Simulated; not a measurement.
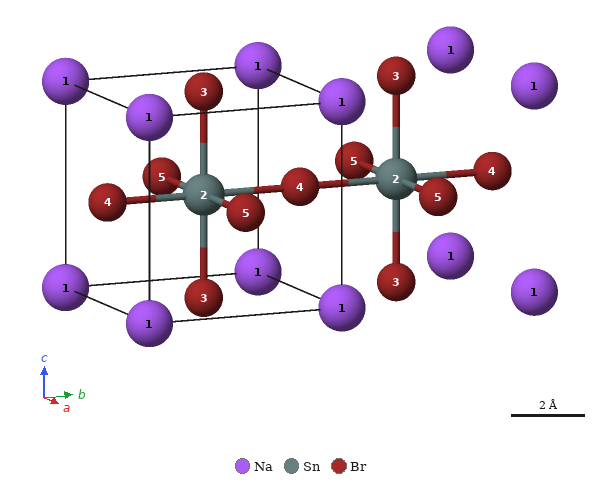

Figure 1. The structure as given in the input (ball-and-stick view of the cell of the calculation, repeated 1 × 2 × 1, seen slightly off an axis; atoms are numbered from 1 in the order of the input). An atom can appear more than once, as a periodic image.

NaSnBr3: single-point calculation

System: NaSnBr3 (5 atoms in the cell).
Method: DFT, r2SCAN, plane waves, PAW, no spin polarisation.

The structure was built on a prototype by a generator; it need not be a known phase. The geometry comes from this level: r2SCAN. It belongs to a series of runs on one base structure; here: scf.occupations = cold 0.2. Figures and captions count atoms from 1; the log counts them from 0 in places.

The input:
```yaml
crystal:
  lattice:
    - [5.7981199715, 0.0, 0.0]
    - [0.0, 5.7981199715, 0.0]
    - [0.0, 0.0, 5.7981199715]
  atoms:
    - { symbol: Na, position: [0.0, 0.0, 0.0] }
    - { symbol: Sn, position: [0.5, 0.5, 0.5] }
    - { symbol: Br, position: [0.5, 0.5, 0.0] }
    - { symbol: Br, position: [0.5, 0.0, 0.5] }
    - { symbol: Br, position: [0.0, 0.5, 0.5] }
kpoints:
  mp_grid: { grid: [4, 4, 4] }
hamiltonian:
  xc: r2scan
scf:
  occupations: { method: cold, width: 0.2 }
  n_extra_bands: 5
output:
  forces: true
  stress: true
  eigenvalues: true
```

Command:
```bash
dft run input.yaml --threads 4 --pin off --max-ram 4608MiB --backend cpu --events-out ev --progress --plain --runs-dir out
```

The program's output:
```
scf.n_extra_bands = 5 over 22 filled bands (N_el = 44.0): the run solves 27 bands
Engine: dft, aarch64-unknown-linux-gnu
Pseudopotentials: kind: paw
Pseudopotential: Na, paw, valence charge 9, recommended cutoff 500 eV (meta_gga), Na.paw
Pseudopotential: Sn, paw, valence charge 14, recommended cutoff 500 eV (meta_gga), Sn.paw
Pseudopotential: Br, paw, valence charge 7, recommended cutoff 500 eV (meta_gga), Br.paw
Functional definition: r2SCAN
  parameter k0 = 0.174
  parameter k1 = 0.065
  parameter a1 = 4.9479
  exchange = r2scan_x(k0 = k0, k1 = k1, a1 = a1)
  correlation = r2scan_c
Crystal: 5 atoms, lattice volume = 194.922 Å³
Basis set: ecut = 500 eV, 4945 PW (Γ), exchange–correlation on 180×180×180 points (64 copies of the dense FFT grid, shifted against one another)
Bands: 27, of which v1, the nominal top of the filled ones, is band 22 counted from 1 (21 counted from 0)
Symmetry: 48 space group operations
Space group: Pm-3m (ITA 221), of the structure as read, at distance tolerance 5.8e-5 Å
k-points: 10 of 64
Non-local potential: Na, projectors of the file, l = 0: 3, l = 1: 2, l = 2: 1
Non-local potential: Sn, projectors of the file, l = 0: 2, l = 1: 2, l = 2: 2, l = 3: 2
Non-local potential: Br, projectors of the file, l = 0: 2, l = 1: 2, l = 2: 2
PAW form: soft (Blöchl's): semilocal exchange-correlation on the pseudo side does not see the compensation charge
PAW frozen core: Na, regenerated for the run's functional (the file was generated under x = pbe(κ = 0.804, μ = 0.2195149727645171), c = pbe(β = 0.06672455060314922))
PAW frozen core: Sn, regenerated for the run's functional (the file was generated under x = pbe(κ = 0.804, μ = 0.2195149727645171), c = pbe(β = 0.06672455060314922))
PAW frozen core: Br, regenerated for the run's functional (the file was generated under x = pbe(κ = 0.804, μ = 0.2195149727645171), c = pbe(β = 0.06672455060314922))
PAW one-centre angular grid: Na, 302 points (default); XC on 339 of its mesh's 2595 points in the sphere
PAW one-centre angular grid: Sn, 590 points (default); XC on 249 of its mesh's 2787 points in the sphere
PAW one-centre angular grid: Br, 302 points (default); XC on 160 Gauss nodes
Initial density: superposition of atomic densities (neutral atoms: chi_scale 0, normalization atom), corrected by the library's trained network
Initial wavefunctions: pseudopotential atomic-orbital guess
Functional: x = r2scan, c = r2scan; τ floored in thin density (d = 2e-4 eV/Å³)
SCF iter   1: F=—  HF=-15910.836623 eV  |F-HF|=—  |Δ(HF+E_count)|=         —  Δρ=4.22e-3  dr2=4.16e-2  dr2_τ=7.46e-3  ethr=1.77e-3  ⟨swp⟩=6.4  Hψ=1254  notcnv=0
preconditioner: auto → Resta (q_TF=auto, 2.129 Å⁻¹)  ε∞=3.6  [insulator: Δε(μ)=0.593 eV  Ē_g=7.326 eV  σ=0.200 eV  W_gap=1.00  n_scr=26 (ndim 8)  ℏωp=11.9 eV  f_vac=0.219  D(μ)=0.06/eV (n_scr^D=0)  ε∞_Penn≈3.6]
SCF iter   2: F=—  HF=-15910.849197 eV  |F-HF|=—  |Δ(HF+E_count)|=   1.26e-2  S|Δr|=    0.00e0  Δρ=1.86e-3  dr2=1.09e-2  dr2_τ=3.73e-4  ethr=9.46e-5  ⟨swp⟩=2.0  Hψ=603  notcnv=0  defer=3
SCF iter   3: F=—  HF=-15910.847695 eV  |F-HF|=—  |Δ(HF+E_count)|=   1.50e-3  S|Δr|=    0.00e0  Δρ=3.81e-4  dr2=5.45e-4  dr2_τ=9.57e-6  ethr=2.48e-5  ⟨swp⟩=2.2  Hψ=399  notcnv=0  defer=3
SCF iter   4: F=—  HF=-15910.847702 eV  |F-HF|=—  |Δ(HF+E_count)|=   7.05e-6  S|Δr|=    0.00e0  Δρ=8.29e-5  dr2=3.25e-5  dr2_τ=1.11e-6  ethr=1.24e-6  ⟨swp⟩=2.1  Hψ=375  notcnv=0  defer=3
SCF iter   5: F=—  HF=-15910.847674 eV  |F-HF|=—  |Δ(HF+E_count)|=   2.76e-5  S|Δr|=    0.00e0  Δρ=1.98e-5  dr2=2.87e-6  dr2_τ=1.17e-7  ethr=7.38e-8  ⟨swp⟩=2.0  Hψ=392  notcnv=0  defer=4
SCF iter   6: F=—  HF=-15910.847674 eV  |F-HF|=—  |Δ(HF+E_count)|=   1.22e-7  S|Δr|=    0.00e0  Δρ=8.78e-6  dr2=2.50e-7  dr2_τ=9.67e-9  ethr=6.52e-9  ⟨swp⟩=2.0  Hψ=439  notcnv=0  defer=4
SCF iter   7: F=-15910.847675 eV  HF=-15910.847675 eV  |F-HF|=1.38e-8  |Δ(HF+E_count)|=   8.92e-8  S|Δr|=    0.00e0  Δρ=2.85e-6  dr2=1.72e-8  dr2_τ=1.06e-9  ethr=2.27e-10  ⟨swp⟩=10.2  Hψ=1347  notcnv=0
WARN: on these k-points the computed levels leave a gap of 0.5944 eV at the electron count, 3.0 widths of the cold smearing (0.2000 eV); against the step filling of these same bands (every level under the gap full, every level over it empty) smearing changes F+E_penalty+E_count by +0.509 meV and its σ→0 estimate by +0.344 meV; at least one of the two is larger in size than the energy tolerance (0.100 meV). If the cell is an insulator that change is an error of the smearing, and at this level, at the top of the filled bands, its shear elastic constants, zone-centre phonons and relaxations answer as a metal's: set scf.occupations.method: fixed, or keep cold smearing and run again at narrower and narrower scf.occupations.width until the report's smeared_filling.levels[].level_is reads stationary_minimum; where that run still warns of electron_count_residual, narrow to the width which that warning names. If it is a metal, the k-points are too few for this width: use a denser kpoints.mp_grid (more points in kpoints.list, where the deck types one)
SCF 1 converged in 7 iterations: F = -15910.847675 eV  dr2 = 1.72e-8
  greatest PAW one-centre occupation: 1.000 electrons in one spin orbital (limit 2), on the Na atom at site 0 (counted from 0), in its partial waves of l = 0
```

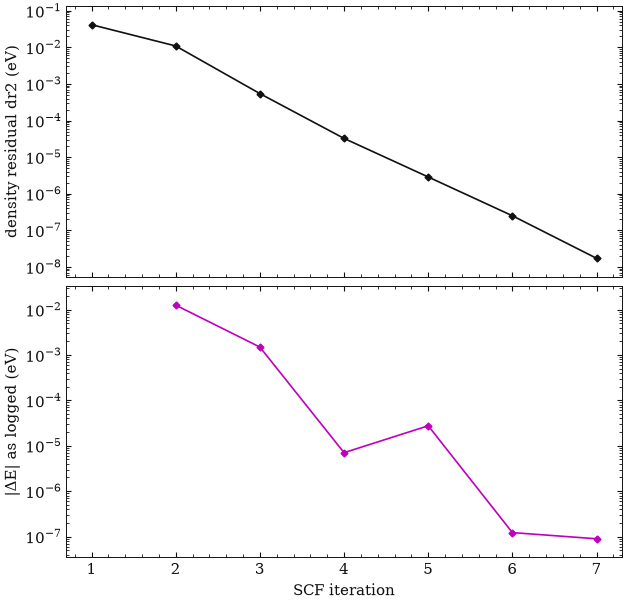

Figure 2. Convergence of the self-consistent field: density residual dr2 and size of the energy change against the SCF iteration. The residual falls at every step.

```
SCF converged after 7 iterations
Stability not checked: this state was not tested for a lower state beside it, because cold or Methfessel-Paxton smearing, or corrected tetrahedra, fill the levels in a way that the test cannot read (fill_not_monotonic; see scf.lower_state_search)
Free energy (F): -15910.847675 eV
Harris-Foulkes:  -15910.847675 eV  (|F-HF|=1.38e-8)
Internal energy: -15910.848170 eV  (E = F + TS)
E sigma→0 (E₀):  -15910.847840 eV
Entropy (-TS):   0.000495 eV (0.099 meV/atom)
Fermi energy:    3.676283 eV
Step filling:    the computed levels leave a gap of 0.5944 eV = 3.0 smearing widths at the electron count; against every level under it full and every level over it empty, smearing changes F+E_penalty+E_count by +0.509 meV and its σ→0 estimate by +0.344 meV
--- Per-component energies (eV) ---
  E_band       = -540.416474
  E_kinetic    = 706.165022
  E_local      = -3799.213971  (includes V_loc(G=0)·N_el)
  E_nonlocal   = 291.673071
  E_hartree    = 1587.914072
  E_xc         = -1164.627931
  E_vxc        = -505.052286  (∫ρ·V_xc dr)
  E_paw        = -11232.071720  (= ΣΔE_a)
  E_vpaw       = -439.814904  (= ΣTr[D̂ρ^β])
  E_aug_tail   = 0.000003  (compensation charges beyond the density's cutoff)
  E_vtau       = 30.002838  (kinetic-family band-sum trace: ∫τ·v_τ [+ j·A + Jᵃ·Aᵃ] dr)
  E_ewald      = -2300.921188
  E_core_change = 0.234471  (= ΣΔE_core)
  E_smearing   = 0.000495  (= −TS)
  E_closure    = 0.000000  (closes the sum)
  Σ components = -15910.847675   (vs F -15910.847675, Δ=0.00e0)
--- Forces (eV/Å), atoms counted from 1 ---
  atom   1  Na    -0.00000000    -0.00000000    -0.00000000
  atom   2  Sn     0.00000000    -0.00000000    -0.00000000
  atom   3  Br    -0.00000000    -0.00000000     0.00000000
  atom   4  Br    -0.00000000     0.00000000     0.00000000
  atom   5  Br     0.00000000     0.00000000     0.00000000
  max |Σ_I F_I| component: 1.24e-29 eV/Å
--- Stress (GPa, compression-positive) ---
        0.007153       0.000000       0.000000
       -0.000000       0.007153       0.000000
        0.000000       0.000000       0.007153
  P = ⅓ Tr σ = 0.0072 GPa (0.072 kbar)
--- Band table (eV; the first three rows and the last of 10) ---
  k-point 0: bands = ["-53.6077", "-23.9869", "-23.9869", "-23.9869", "-19.6954", "-19.6954", "-19.6634", "-19.6634", "-19.6634", "-13.1205", "-12.5291", "-12.5291", "-2.9599", "-2.3508", "-2.3508", "-2.3508", "0.0026", "0.0026", "0.0026", "0.0429", "0.0429", "0.0429", "4.4173", "8.1991", "8.1991", "8.4927", "8.4927"]
  k-point 1: bands = ["-53.6077", "-23.9869", "-23.9869", "-23.9869", "-19.6954", "-19.6915", "-19.6636", "-19.6636", "-19.6634", "-13.0533", "-12.6127", "-12.5281", "-3.8802", "-2.2822", "-2.2822", "-1.1057", "-0.1118", "-0.1118", "-0.0525", "0.0316", "0.0316", "0.2686", "4.9171", "6.8725", "7.6018", "8.1790", "8.1790"]
  k-point 2: bands = ["-53.6077", "-23.9869", "-23.9869", "-23.9869", "-19.6954", "-19.6877", "-19.6637", "-19.6637", "-19.6634", "-12.9393", "-12.7432", "-12.5270", "-4.2821", "-2.2060", "-2.2060", "-0.7387", "-0.2477", "-0.2477", "-0.1058", "0.0360", "0.0360", "1.2383", "5.0247", "5.8259", "6.5636", "8.1469", "8.1469"]
  k-point 9: bands = ["-53.6077", "-23.9869", "-23.9869", "-23.9869", "-19.6838", "-19.6838", "-19.6639", "-19.6639", "-19.6639", "-12.7368", "-12.7368", "-12.7368", "-5.8727", "-0.9970", "-0.9970", "-0.9970", "-0.3121", "-0.3121", "0.5225", "0.5225", "0.5225", "3.4925", "4.0869", "4.0869", "4.0869", "5.2553", "9.0131"]
```

Key numbers:

| quantity | value |
| --- | --- |
| outcome | converged |
| space group (tolerance 0.01 Å) | Pm-3m (221) |
| electrons treated | 44 |
| free energy | −15910.8477 eV |
| Fermi energy | 3.676 eV |
| band gap | 0.59 eV |
| pressure | 0.01 GPa |
| largest force (length of the vector) | under 0.001 eV/Å |
| hardware | 4 threads of Arm Neoverse V1, 112 GiB of memory available, shared host |
| wall time | 3.3 s (CPU time 12 s) |
| peak memory | 0.85 GiB |

Settings chosen away from the usual ones: scf.occupations = cold 0.2.
